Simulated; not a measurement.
# Layer-resolved density of states of O/Ir(100)

The density of states of O/Ir(100), projected onto the atoms of each layer (PBEsol, 6 × 6 k-points in the plane). Symbols along the top name the layers, the dashed line is the Fermi level. The brightest or darkest 1 % of values share one colour.

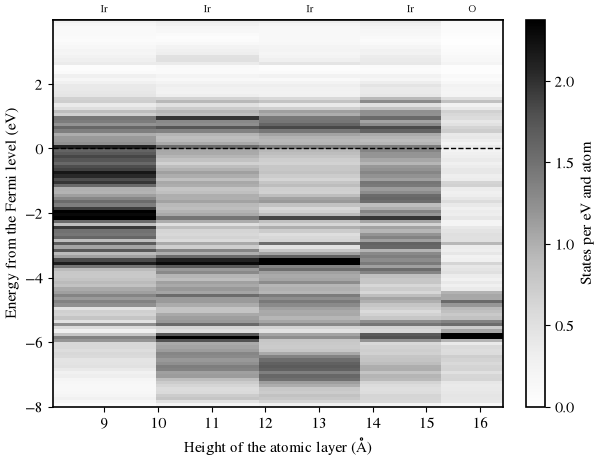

Within 1 eV of the Fermi level the Ir layer at 9.0 Å has the most states, 1.60 per eV and atom, and the O layer at 15.9 Å the fewest, 0.40. There is one O atom to 14.7 Å² of surface. O sits on the upper face alone, in hollows; whether it would rather sit elsewhere isn't told here. The lower face is bare. Spin–orbit coupling is left out.

Unless a measurement is named, the values are calculated.

The run (relaxation of atoms and DOS, PBEsol, Ir8O, 18 atoms, k-mesh 6×6×1, cutoff 420 eV) took 3.2 min on 4 threads of Intel Xeon Platinum 8375C at 2.90GHz (Ice Lake), shared host.
